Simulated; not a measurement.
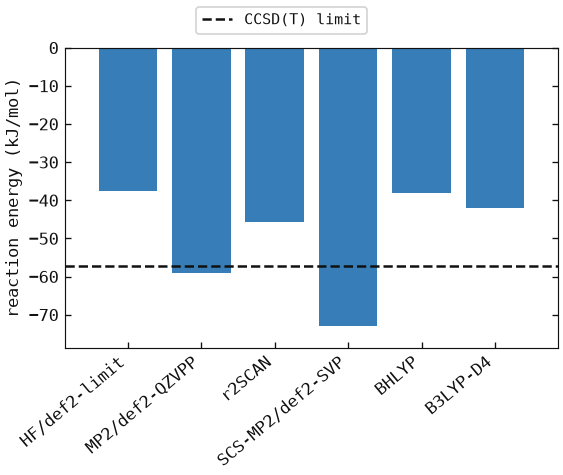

Electronic reaction energy of CH₄BInO ([InH2][B]1CO1) + SiN₂H₆ (N[SiH2]N) → InSiN₂H₇ (N[SiH2][NH][InH2]) + CH₃BO (B1CO1) (SMILES in brackets) at several levels (functionals in def2-TZVPP unless a basis is named), isolated molecules at PBE0-D4 triple-zeta geometries, minima by their frequencies, no zero-point or thermal terms. The line is frozen-core CCSD(T) at the basis limit (MP2 extrapolated from triple and quadruple zeta, plus CCSD(T) less MP2 in a smaller set). No dispersion term is added to r2SCAN and BHLYP. The distance of MP2/def2-QZVPP and SCS-MP2/def2-SVP to the limit includes basis error. Core potentials past Kr. The limit lies 7.7 kJ/mol from CCSD(T)/def2-TZVPP, so the line itself is uncertain by a part of that.

Question: Which level comes closest to the line (CCSD(T) limit), and which misses most?

Answer: Closest MP2/def2-QZVPP (−59.1 kJ/mol), against −57.3 kJ/mol; farthest HF/def2-limit (−37.7 kJ/mol).

Question: Give the values.

Answer:
| level | kJ/mol | less CCSD(T) limit |
| --- | --- | --- |
| HF/def2-limit | −37.7 | 19.6 |
| MP2/def2-QZVPP | −59.1 | −1.8 |
| r2SCAN | −45.6 | 11.6 |
| SCS-MP2/def2-SVP | −73.0 | −15.7 |
| BHLYP | −38.0 | 19.3 |
| B3LYP-D4 | −42.1 | 15.2 |
| CCSD(T) limit | −57.3 | 0.0 |

Note: outer-core shells are correlated without core-valence functions, which makes the correlated values less sure; spin-orbit coupling is left out, and with In it can shift these values; one conformer of each flexible molecule.
